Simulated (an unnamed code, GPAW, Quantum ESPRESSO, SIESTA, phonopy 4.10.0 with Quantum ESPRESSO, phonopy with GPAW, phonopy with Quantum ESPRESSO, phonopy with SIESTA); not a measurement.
**NaLiCl2 (R-3m): zone-centre modes from displaced atoms**

Wanted: relaxed cell and Γ modes of NaLiCl2 (R-3m), from more than one program.

Main program and level: Quantum ESPRESSO 7.5; DFT LDA, plane waves, GBRV ultrasoft pseudopotentials (first level).

The structure was built from a prototype and need not be the compound's stable phase.

## 1. The starting structure

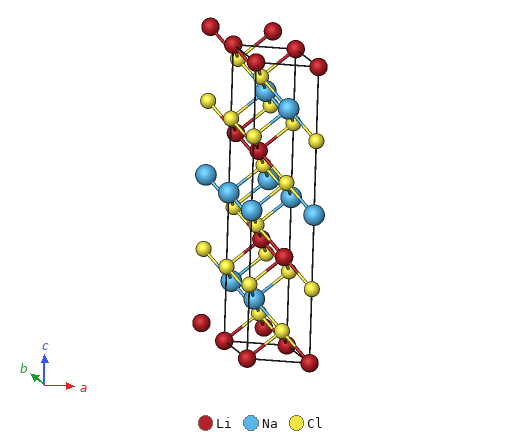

The starting structure, seen slightly off an axis (lithium red, sodium blue, chlorine yellow). 1×2×1 cells are drawn. This picture shows the conventional cell, with its axes. Bonds to atoms that aren't drawn are left out. Some periodic images of atoms are drawn too.

## 2. A probe with smearing

A cheap run with smearing and empty bands tells whether the crystal has a gap, which sets the smearing width and the k meshes later on.

This step: DFT LDA, scalar-relativistic, plane waves, PAW; PAW set soft_1 (unnamed code).

Contents of input.yaml:

```yaml
crystal:
  lattice:
    - [1.90421582, 1.09939952, 6.21914284]
    - [-1.90421582, 1.09939952, 6.21914284]
    - [0.0, -2.19879904, 6.21914284]
  atoms:
    - { symbol: Li, position: [0.0, 0.0, 0.0] }
    - { symbol: Na, position: [0.5, 0.5, 0.5] }
    - { symbol: Cl, position: [0.25, 0.25, 0.25] }
    - { symbol: Cl, position: [0.75, 0.75, 0.75] }
kpoints:
  mp_grid: { grid: [6, 6, 6] }
hamiltonian:
  xc: lda
  pseudopotentials: { kind: paw, paw: { folder: soft_1 }, xc_functional: pbe }
scf:
  occupations: { method: gaussian, width: 0.1 }
output:
  forces: true
  stress: true
  eigenvalues: true
```

Started as:

```
$ dft run input.yaml --threads 4 --pin off --max-ram 9216MiB --backend cpu --events-out ev --progress --plain --runs-dir out
```

Numbers of over 12 decimals in the logs are rounded to 6 here.

What it wrote:

```text
basis.fft_grid_basis auto: the FFT boxes are laid along the combinations [[1, 0, -1], [0, 1, -1], [0, 0, 1]] of the cell's own vectors, 3.808, 3.808 and 6.596 Å long. The dense box has 27×27×45 points. Along the cell's own vectors, as sized, it would have 45×45×45, 2.78 times as many. Of the 12 symmetry operations that the crystal satisfies within crystal.symmetry.tolerance (time reversal apart; of a slab, those that [...]
Engine: dft, aarch64-unknown-linux-gnu
Pseudopotentials: kind: paw
Pseudopotential: Li, paw, valence charge 3, recommended cutoff 420 eV (normal), soft_1/Li.paw
Pseudopotential: Na, paw, valence charge 9, recommended cutoff 420 eV (normal), soft_1/Na.paw
Pseudopotential: Cl, paw, valence charge 7, recommended cutoff 420 eV (normal), soft_1/Cl.paw
Functional definition: SPW92
  exchange = slater_x
  correlation = pw_c
Crystal: 4 atoms, lattice volume = 78.118 Å³
[...]
E_smearing   = -0.000000  (= −TS)
  E_closure    = 0.000000  (closes the sum)
  Σ components = -3763.616537   (vs F -3763.616537, Δ=0.00e0)
--- Forces (eV/Å), atoms counted from 1 ---
  atom   1  Li    -0.00000000     0.00000000     0.00000000
  atom   2  Na    -0.00000000     0.00000000     0.00000000
  atom   3  Cl     0.00000000     0.00000000     0.53226123
  atom   4  Cl    -0.00000000    -0.00000000    -0.53226123
  max |Σ_I F_I| component: 6.86e-29 eV/Å
--- Stress (GPa, compression-positive) ---
       -2.188401       0.000000       0.000000
        0.000000      -2.188401       0.000000
        0.000000       0.000000      -2.243782
  P = ⅓ Tr σ = -2.2069 GPa (-22.069 kbar)
--- Band table (eV; the first three rows and the last of 32) ---
  k-point 0: bands = [... 9 lower, 0.8492, 1.1313, 1.1329, 1.1329, 6.3879, 7.7446, 10.8457, 10.8457]
  k-point 1: bands = [... 9 lower, 0.5083, 0.7498, 1.0008, 1.0318, 7.1986, 8.5299, 10.4182, 11.1773]
  k-point 2: bands = [... 9 lower, -0.4547, 0.5689, 0.6877, 0.7515, 8.4653, 9.1594, 10.5284, 10.5450]
  k-point 31: bands = [... 9 lower, 0.9445, 0.9445, 1.0276, 1.0276, 7.4499, 7.9113, 11.0821, 11.1113]
[key lines of the parts left out:]
SCF converged after 8 iterations
Free energy (F): -3763.616537 eV
Fermi energy:    3.761236 eV
```

Run time: 0.71 s. Hardware: 4 threads of Arm Neoverse V2, shared host; peak memory 0.33 GiB; 2.4 s of CPU time.

Worked out from the results:

```
pressure          : -2.207 GPa
gap on the k-mesh : 5.255 eV
volume per atom   : 19.53 Å³
```

A gap of 5.3 eV opens on this mesh, so the crystal is taken as an insulator; the start stands at -2.2 GPa.

## 3. Relaxing the cell, Quantum ESPRESSO LDA

A level has its own equilibrium cell, which is sought here; levels that aren't relaxed below take the first one's cell. Plane waves with GBRV ultrasoft potentials: the basis doesn't move with the atoms and converges with the cutoff.

This step: DFT LDA, plane waves, GBRV ultrasoft pseudopotentials (Quantum ESPRESSO 7.5).

Contents of relax.py:

```python
import os
import numpy as np
from ase.io import read, write
from ase.calculators.espresso import Espresso, EspressoProfile
from ase.constraints import FixSymmetry
from ase.optimize import BFGS
from ase.filters import FrechetCellFilter

def calculator(label):
    return Espresso(profile=EspressoProfile(command='mpirun -n 4 pw.x -nk 4', pseudo_dir=os.path.abspath('pseudo')), directory=label,
                    pseudopotentials={'Li': 'Li.upf', 'Na': 'Na.upf', 'Cl': 'Cl.upf'}, kpts=(6, 6, 6),
                    input_data=dict(ecutwfc=61.0, ecutrho=366.0, occupations='smearing', smearing='gaussian', degauss=0.002, conv_thr=1e-10,
                                    mixing_beta=0.7, electron_maxstep=200, tprnfor=True, tstress=True, disk_io='none'))

atoms = read('POSCAR')
atoms.set_constraint(FixSymmetry(atoms, symprec=1e-3))
atoms.calc = calculator('relax')
opt = BFGS(FrechetCellFilter(atoms), trajectory='relax.traj')
if not opt.run(fmax=0.002, steps=80):
    raise RuntimeError('relaxation not converged')
print('cell', atoms.cell.cellpar().round(4), 'volume per atom', round(atoms.get_volume() / len(atoms), 4))
```

Contents of POSCAR:

```
Li Na Cl
 1.0000000000000000
     1.9042158199999999    1.0993995200000000    6.2191428399999999
    -1.9042158199999999    1.0993995200000000    6.2191428399999999
     0.0000000000000000   -2.1987990399999999    6.2191428399999999
 Li  Na  Cl 
   1   1   2
Direct
  0.0000000000000000 -0.0000000000000000 -0.0000000000000000
  0.5000000000000000  0.5000000000000000  0.5000000000000000
  0.2500000000000000  0.2500000000000000  0.2500000000000000
  0.7500000000000000  0.7500000000000000  0.7500000000000001
```

Started as:

```
$ python relax.py
```

What it wrote:

```text
[banners, grids, parts of the stress and lines that vanish by symmetry left out]
[clock times left out]
Step          Energy          fmax
BFGS:    0    -2401.845142        0.549668
BFGS:    1    -2401.856361        0.522438
BFGS:    2    -2401.964629        0.252526
BFGS:    3    -2401.971711        0.146980
[...]
BFGS:   14    -2401.981559        0.004919
BFGS:   15    -2401.981562        0.001376
cell [ 6.4552  6.4552  6.4552 33.0916 33.0916 33.0916] volume per atom 17.842
```

Relaxation path:

| step | energy less that of the first step (eV) | largest force (eV/Å) | volume (Å³) |
| --- | --- | --- | --- |
| 1 | 0.0000 | 0.5497 | 78.12 |
| 2 | -0.0112 | 0.5229 | 77.90 |
| 3 | -0.1195 | 0.2586 | 72.79 |
| 4 | -0.1266 | 0.0548 | 73.76 |
| 5 | -0.1275 | 0.0750 | 73.53 |
| 6 | -0.1310 | 0.1100 | 72.59 |
| 7 | -0.1338 | 0.0935 | 71.74 |
| 8 | -0.1356 | 0.0315 | 71.20 |
| 9 | -0.1358 | 0.0017 | 71.25 |
| 10 | -0.1359 | 0.0048 | 71.32 |
| 11 | -0.1359 | 0.0078 | 71.37 |
| 12 | -0.1360 | 0.0134 | 71.46 |
| 13 | -0.1362 | 0.0161 | 71.53 |
| 14 | -0.1364 | 0.0125 | 71.52 |
| 15 | -0.1364 | 0.0048 | 71.43 |
| 16 | -0.1364 | 0.0006 | 71.37 |

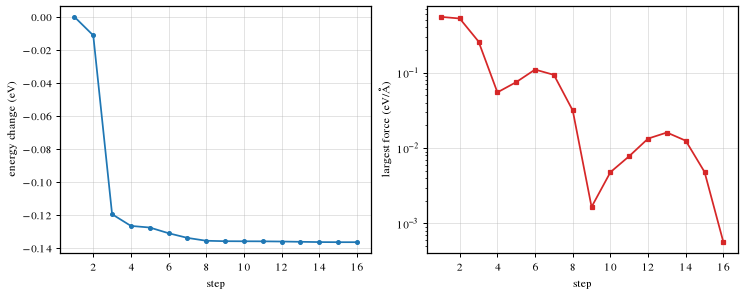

Energy and largest force along the relaxation.

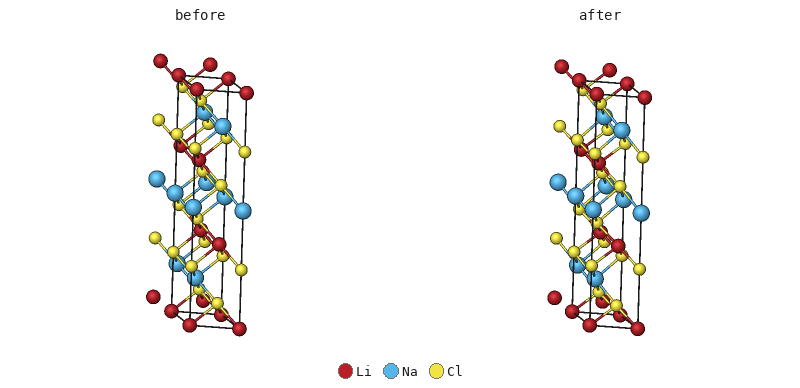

The structure before and after the relaxation, drawn at the same scale. Bonds to atoms that aren't drawn are left out.

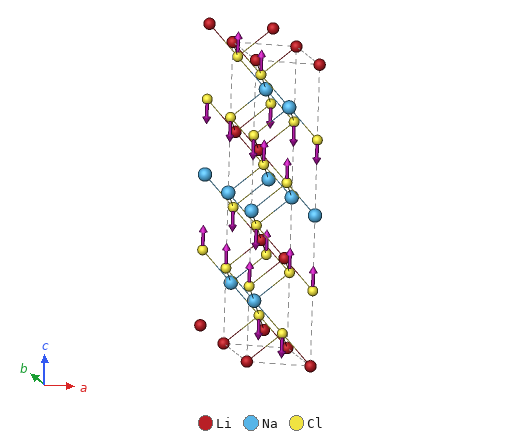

Displacements in the relaxation, exaggerated, measured against the changing cell; the longest in the cell stands for 0.14 Å. Bonds to atoms that aren't drawn are left out. 1×2×1 conventional cells are drawn. Some periodic images of atoms are drawn too.

| conventional cell, symmetrised | before | after | change |
| --- | --- | --- | --- |
| a (Å) | 3.808 | 3.677 | -3.5 % |
| b (Å) | 3.808 | 3.677 | -3.5 % |
| c (Å) | 18.657 | 18.289 | -2.0 % |
| volume (Å³/atom) | 19.53 | 17.84 | -8.6 % |

The atoms that moved most (Å, as changes of fractional coordinates times the final cell):

| atom | dx | dy | dz | length |
| --- | --- | --- | --- | --- |
| Cl4 | 0.000 | 0.000 | -0.142 | 0.142 |
| Cl3 | 0.000 | 0.000 | 0.142 | 0.142 |

The relaxed structure:

```
Li Na Cl
1.0
     1.83834    1.06136    6.09624
    -1.83834    1.06136    6.09624
     0.00000   -2.12273    6.09624
Li Na Cl
1 1 2
Direct
  0.00000 0.00000 0.00000
  0.50000 0.50000 0.50000
  0.25778 0.25778 0.25778
  0.74222 0.74222 0.74222
```

Worked out from the results:

* volume per atom: 17.84 Å³

The cutoff is raised for this step, since the stress converges more slowly than the forces and a low one would shrink the cell.

## 4. Forces on displaced atoms, Quantum ESPRESSO LDA (own cell)

At the zone centre all cells move alike, so single atoms of the unit cell are moved, by 0.02 Å along the few directions that symmetry leaves unlike.

Contents of forces.py:

```python
import os
import numpy as np
from ase.io import read, write
from ase.calculators.espresso import Espresso, EspressoProfile
from glob import glob

def calculator(label):
    return Espresso(profile=EspressoProfile(command='mpirun -n 4 pw.x -nk 4', pseudo_dir=os.path.abspath('pseudo')), directory=label,
                    pseudopotentials={'Li': 'Li.upf', 'Na': 'Na.upf', 'Cl': 'Cl.upf'}, kpts=(6, 6, 6),
                    input_data=dict(ecutwfc=45.0, ecutrho=270.0, occupations='smearing', smearing='gaussian', degauss=0.002, conv_thr=1e-10,
                                    mixing_beta=0.7, electron_maxstep=200, tprnfor=True, tstress=False, disk_io='none'))

forces = []
for name in sorted(glob('POSCAR-*')):
    atoms = read(name, format='vasp')
    atoms.calc = calculator(name.replace('POSCAR', 'disp'))
    forces.append(atoms.get_forces())
    print(name, 'energy', round(atoms.get_potential_energy(), 6), 'eV  largest force', round(float(abs(forces[-1]).max()), 5), 'eV/A', flush=True)
np.save('forces.npy', np.array(forces))
```

Contents of POSCAR:

```
Li Na Cl
 1.0000000000000000
     1.8383367098673489    1.0613641943030827    6.0962431999999982
    -1.8383367098673482    1.0613641943030823    6.0962431999999982
     0.0000000000000000   -2.1227283886061730    6.0962432000000000
 Li  Na  Cl 
   1   1   2
Direct
  0.0000000000000000 -0.0000000000000000 -0.0000000000000000
  0.5000000000000000  0.4999999999999999  0.5000000000000000
  0.2577751000000000  0.2577751000000000  0.2577751000000000
  0.7422248999999997  0.7422249000000000  0.7422249000000001
```

Contents of displace.py:

```python
import phonopy
from phonopy.interface.calculator import read_crystal_structure, write_supercells_with_displacements

cell, info = read_crystal_structure('POSCAR', interface_mode='vasp')
ph = phonopy.Phonopy(cell, supercell_matrix=[1, 1, 1], primitive_matrix='P')
ph.generate_displacements(distance=0.02)
write_supercells_with_displacements('vasp', ph.supercell, ph.supercells_with_displacements)
ph.save('phonopy_disp.yaml')
print(len(ph.supercells_with_displacements), 'displaced supercells of', len(ph.supercell), 'atoms')
```

Started as:

```
$ python displace.py
$ python forces.py
```

What it wrote:

```text
POSCAR-001 energy -2401.976693 eV  largest force 0.04703 eV/A
POSCAR-002 energy -2401.976451 eV  largest force 0.06997 eV/A
POSCAR-003 energy -2401.976508 eV  largest force 0.06543 eV/A
POSCAR-004 energy -2401.976486 eV  largest force 0.06645 eV/A
```

The largest force components lie between 0.047 and 0.070 eV/Å. The forces are taken at 45 Ry, well under the cutoff of the relaxation, so they carry a larger basis error.

## 5. From forces to phonons, Quantum ESPRESSO LDA (own cell)

Forces over shifts give the constants, symmetry fills in the rest, and the drift of the forces is removed so that the acoustic modes vanish at Γ.

Contents of phonons.py:

```python
import numpy as np
import phonopy

ph = phonopy.load('phonopy_disp.yaml', produce_fc=False, is_nac=False)
f = np.load('forces.npy')
ph.forces = f - f.mean(axis=1, keepdims=True)
ph.produce_force_constants()
ph.symmetrize_force_constants()
ph.run_qpoints([[0, 0, 0]])
print('THz', np.round(ph.qpoints.frequencies[0], 3))
ph.set_irreps([0, 0, 0], degeneracy_tolerance=0.05)
ph.show_irreps()
```

Started as:

```
$ python phonons.py
```

What it wrote:

```text
THz [-0.     0.     0.     3.84   3.84   5.338  5.338  6.06   6.106  6.106
  6.147 10.034]

-------------------------------
  Irreducible representations
-------------------------------
q-point: [0. 0. 0.]
Point group: -3m
Point group at q-point: -3m

Original rotation matrices:

     1         2         3         4         5         6
 --------  --------  --------  --------  --------  --------
  1  0  0  -1  0  0   0  0  1   0  0 -1   0  1  0   0 -1  0
  0  1  0   0 -1  0   1  0  0  -1  0  0   0  0  1   0  0 -1
  0  0  1   0  0 -1   0  1  0   0 -1  0   1  0  0  -1  0  0

     7         8         9        10        11        12
 --------  --------  --------  --------  --------  --------
  0  0 -1   0  0  1   0 -1  0   0  1  0  -1  0  0   1  0  0
  0 -1  0   0  1  0  -1  0  0   1  0  0   0  0 -1   0  0  1
 -1  0  0   1  0  0   0  0 -1   0  0  1   0 -1  0   0  1  0

Transformation matrix:

 0.667 -0.333 -0.333
 0.333  0.333 -0.667
 0.333  0.333  0.333

Rotation matrices after transformation matrix:

     E         i        C3        S6        C3        S6
 --------  --------  --------  --------  --------  --------
  1  0  0  -1  0  0   0 -1  0   0  1  0  -1  1  0   1 -1  0
  0  1  0   0 -1  0   1 -1  0  -1  1  0  -1  0  0   1  0  0
  0  0  1   0  0 -1   0  0  1   0  0 -1   0  0  1   0  0 -1

    C2'       sgd       C2'       sgd       C2'       sgd
 --------  --------  --------  --------  --------  --------
  0  1  0   0 -1  0   1 -1  0  -1  1  0  -1  0  0   1  0  0
  1  0  0  -1  0  0   0 -1  0   0  1  0  -1  1  0   1 -1  0
  0  0 -1   0  0  1   0  0 -1   0  0  1   0  0 -1   0  0  1

Character table:

  1 (   0.000): Not found. Try adjusting tolerance value in IRREPS.
    ( 3,   0.0) ( 3, 180.0) ( 0,   0.0) ( 0,   0.0) ( 0,   0.0) ( 0,   0.0)
    ( 1, 180.0) ( 1,   0.0) ( 1, 180.0) ( 1,   0.0) ( 1, 180.0) ( 1,   0.0)

  4 (   3.840): Eg
    ( 2,   0.0) ( 2,   0.0) ( 1, 180.0) ( 1, 180.0) ( 1, 180.0) ( 1, 180.0)
    ( 0,   0.0) ( 0,   0.0) ( 0,   0.0) ( 0,   0.0) ( 0,   0.0) ( 0,   0.0)

  6 (   5.338): Eu
    ( 2,   0.0) ( 2, 180.0) ( 1, 180.0) ( 1,   0.0) ( 1, 180.0) ( 1,   0.0)
    ( 0,   0.0) ( 0,   0.0) ( 0,   0.0) ( 0,   0.0) ( 0,   0.0) ( 0,   0.0)

  8 (   6.060): Not found. Try adjusting tolerance value in IRREPS.
    ( 4,   0.0) ( 2, 180.0) ( 1,   0.0) ( 1,   0.0) ( 1,   0.0) ( 1,   0.0)
    ( 0,   0.0) ( 2,   0.0) ( 0,   0.0) ( 2,   0.0) ( 0,   0.0) ( 2,   0.0)

 12 (  10.034): A2u
    ( 1,   0.0) ( 1, 180.0) ( 1,   0.0) ( 1, 180.0) ( 1,   0.0) ( 1, 180.0)
    ( 1, 180.0) ( 1,   0.0) ( 1, 180.0) ( 1,   0.0) ( 1, 180.0) ( 1,   0.0)
```

Numbers from this step:

```yaml
highest_optical_zone_centre_mode_no_lo_to_term: 334.7 cm⁻¹
lowest_optical_zone_centre_mode: 128.1 cm⁻¹
```

No LO-TO term; unit eigenvectors of the mass-weighted matrix. Modes at Γ, with each element's share of the kinetic energy:

| mode | frequency (cm⁻¹) | Li % | Na % | Cl % |
| --- | --- | --- | --- | --- |
| 1 | 0.0 | 7 | 23 | 70 |
| 2 | 0.0 | 7 | 23 | 70 |
| 3 | 0.0 | 7 | 23 | 70 |
| 4 | 128.1 | 0 | 0 | 100 |
| 5 | 128.1 | 0 | 0 | 100 |
| 6 | 178.1 | 20 | 69 | 11 |
| 7 | 178.1 | 20 | 69 | 11 |
| 8 | 202.1 | 0 | 0 | 100 |
| 9 | 203.7 | 73 | 8 | 18 |
| 10 | 203.7 | 73 | 8 | 18 |
| 11 | 205.0 | 10 | 61 | 29 |
| 12 | 334.7 | 83 | 16 | 0 |

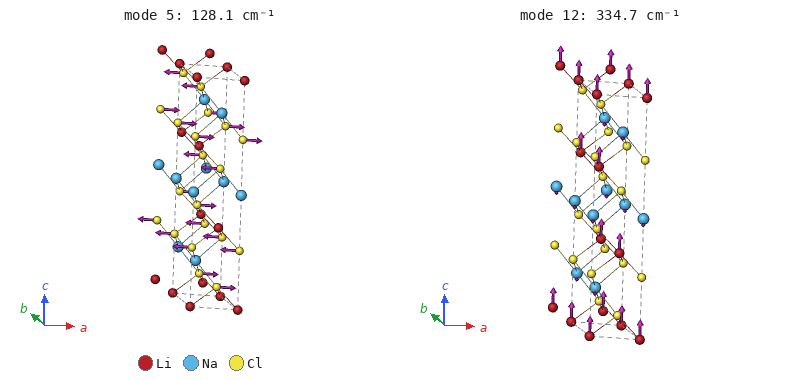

Displacement patterns of modes 5 and 12 at Γ; arrows are exaggerated. Bonds to atoms that aren't drawn are left out. 1×2×1 conventional cells are drawn. Some periodic images of atoms are drawn too.

The lowest optical mode at Γ lies at 128 cm⁻¹.

## 6. The level's own cell, GPAW LDA

A level has its own equilibrium cell, which is sought here; levels that aren't relaxed below take the first one's cell. Plane waves don't move with the atoms and converge with the cutoff; the PAW setups add fixed atomic parts.

This step: DFT LDA, scalar-relativistic, plane waves, GPAW PAW setups (GPAW 26.7.0).

Contents of relax.py:

```python
import os
import numpy as np
from ase.io import read, write
from gpaw import GPAW, PW, FermiDirac
from ase.constraints import FixSymmetry
from ase.optimize import BFGS
from ase.filters import FrechetCellFilter

def calculator(label):
    return GPAW(mode=PW(850), xc='LDA', kpts={'size': (6, 6, 6), 'gamma': True}, occupations=FermiDirac(0.01),
                convergence={'forces': 1e-4, 'density': 1e-7}, maxiter=200, txt=label + '.txt')

atoms = read('POSCAR')
atoms.set_constraint(FixSymmetry(atoms, symprec=1e-3))
atoms.calc = calculator('relax')
opt = BFGS(FrechetCellFilter(atoms), trajectory='relax.traj')
if not opt.run(fmax=0.002, steps=80):
    raise RuntimeError('relaxation not converged')
print('cell', atoms.cell.cellpar().round(4), 'volume per atom', round(atoms.get_volume() / len(atoms), 4))
```

POSCAR is that of step 4.

Started as:

```
$ mpirun -n 4 gpaw python relax.py
```

What it wrote:

```text
[clock times left out]
Step          Energy          fmax
BFGS:    0      -15.405616        0.033174
BFGS:    1      -15.405669        0.030708
BFGS:    2      -15.406119        0.009213
BFGS:    3      -15.406125        0.008525
BFGS:    4      -15.406170        0.004912
BFGS:    5      -15.406178        0.003755
BFGS:    6      -15.406179        0.003488
BFGS:    7      -15.406178        0.003261
BFGS:    8      -15.406178        0.002462
BFGS:    9      -15.406179        0.001982
cell [ 6.4636  6.4636  6.4636 33.1269 33.1269 33.1269] volume per atom 17.9462
cell [ 6.4636  6.4636  6.4636 33.1269 33.1269 33.1269] volume per atom 17.9462
cell [ 6.4636  6.4636  6.4636 33.1269 33.1269 33.1269] volume per atom 17.9462
cell [ 6.4636  6.4636  6.4636 33.1269 33.1269 33.1269] volume per atom 17.9462
```

Relaxation path:

| step | energy less that of the first step (eV) | largest force (eV/Å) | volume (Å³) |
| --- | --- | --- | --- |
| 1 | 0.0000 | 0.0332 | 71.37 |
| 2 | -0.0001 | 0.0307 | 71.39 |
| 3 | -0.0005 | 0.0070 | 71.67 |
| 4 | -0.0005 | 0.0072 | 71.68 |
| 5 | -0.0006 | 0.0049 | 71.79 |
| 6 | -0.0006 | 0.0016 | 71.81 |
| 7 | -0.0006 | 0.0004 | 71.80 |
| 8 | -0.0006 | 0.0007 | 71.80 |
| 9 | -0.0006 | 0.0015 | 71.79 |
| 10 | -0.0006 | 0.0020 | 71.78 |

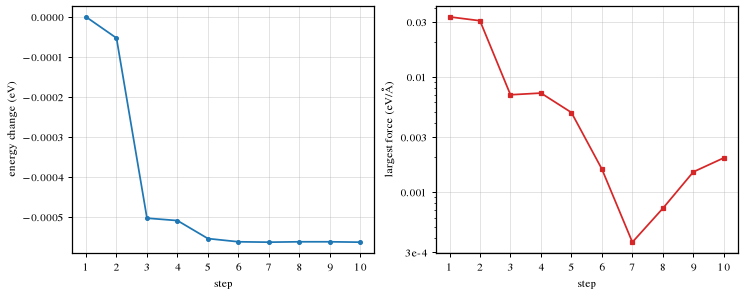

Energy and largest force along the relaxation.

| conventional cell, symmetrised | before | after | change |
| --- | --- | --- | --- |
| a (Å) | 3.677 | 3.685 | +0.2 % |
| b (Å) | 3.677 | 3.685 | +0.2 % |
| c (Å) | 18.289 | 18.310 | +0.1 % |
| volume (Å³/atom) | 17.84 | 17.95 | +0.6 % |

Final coordinates:

```
CELL_PARAMETERS angstrom
1.84262 1.06384 6.10337
-1.84262 1.06384 6.10337
0.00000 -2.12768 6.10337
ATOMIC_POSITIONS crystal
Li 0.00000 0.00000 0.00000
Na 0.50000 0.50000 0.50000
Cl 0.25743 0.25743 0.25743
Cl 0.74257 0.74257 0.74257
```

Worked out from the results:

```
volume per atom : 17.95 Å³
```

Its volume is 0.6 % above that of the first level. The cutoff is raised for this step, since the stress converges more slowly than the forces and a low one would shrink the cell.

(Continued in part 2 of 2.)

[Host names and launcher messages were left out of these logs when they were recorded.]

[Logs are printed without paths, hosts, clocks, repeated set-up lines and the standing remarks that a program may print on its own settings, such as how far it seeks lower states.]

[Hosts, paths, dates, database ids (printed as entryN), source tags and the programs' standing remarks are cut or masked in the printed files.]
